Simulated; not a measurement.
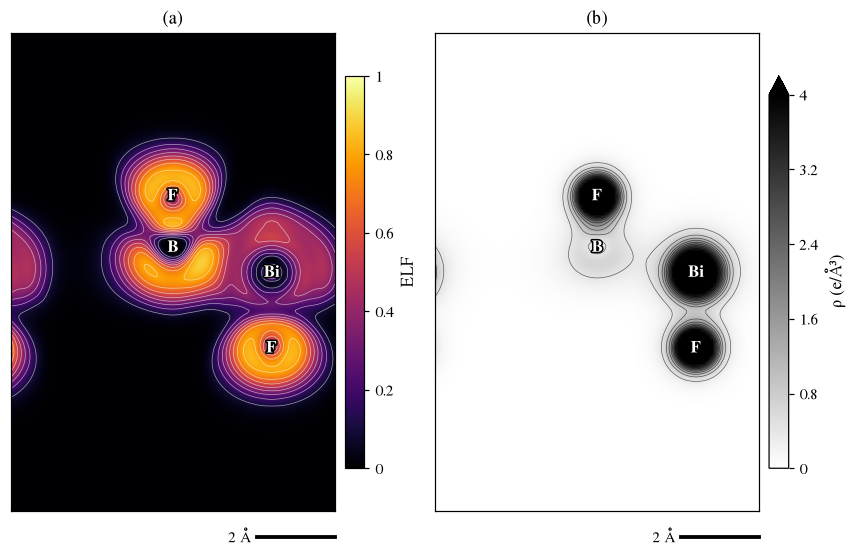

Figure. BiBF2 (slab). (a) ELF; (b) valence electron density on the (110) plane of the calculation cell, a cut from vacuum to vacuum.

Not relaxed (largest force 1.8 eV/Å).

These are results of an electronic-structure code, DFT PBE+D3(BJ), scalar-relativistic, plane waves, PAW, not measurements.

The calculation's input:

```
crystal:
  lattice:
    - [4.411, 0.0, 0.0]
    - [-2.2055, 3.8200380561, 0.0]
    - [0.0, 0.0, 32.0]
  atoms:
    - { symbol: B, position: [0.3333333333, 0.6666666667, 0.5097174101] }
    - { symbol: Bi, position: [0.6666666667, 0.3333333333, 0.489597698] }
    - { symbol: F, position: [0.3333333333, 0.6666666667, 0.551244406] }
    - { symbol: F, position: [0.6666666667, 0.3333333333, 0.428744406] }
  periodic: [true, true, false]
basis:
  ecutwfc: 420
kpoints:
  mp_grid: { grid: [12, 12, 1] }
hamiltonian:
  xc: pbe
  dispersion: d3bj
scf:
  occupations: { method: gaussian, width: 0.01 }
output:
  forces: true
  stress: true
  eigenvalues: true
  write_density: true
  write_potential: true
  elf: true
  volumetric_format: npy
```

Run with:

```sh
dft run input.yaml --threads 1 --pin off --max-ram 3072MiB --backend cpu --events-out ev --progress --plain --runs-dir out
```

What does the map show?

Answer. Atoms in the plane: B, Bi and F.
B–F (1.33 Å): ρ is about 2.2 e/Å³ halfway; the ELF peaks at about 0.85 between the atoms.
Bi–F (1.95 Å): ρ is about 0.94 e/Å³ halfway; the ELF peaks at about 0.75 in the valence shell of F, 0.6 Å from its nucleus, and drops to about 0.25 between the two atoms: no localised pair shows between them.
Bi–B (2.63 Å): the density is about 0.4 e/Å³ at the midpoint; the ELF peaks at about 0.85 in the valence shell of B, 0.8 Å from its nucleus, and is about 0.60 at the midpoint.
The density dies away to nearly zero in the vacuum.
The ELF also peaks beside F, away from the bonds: lone-pair regions.

The PBE+D3(BJ) single point behind this (4 atoms in its input) took 30 s (wall time) on one thread of Arm Neoverse V1, with a peak memory of 0.61 GiB. The host was shared, so the time is rough. The program was a development build.
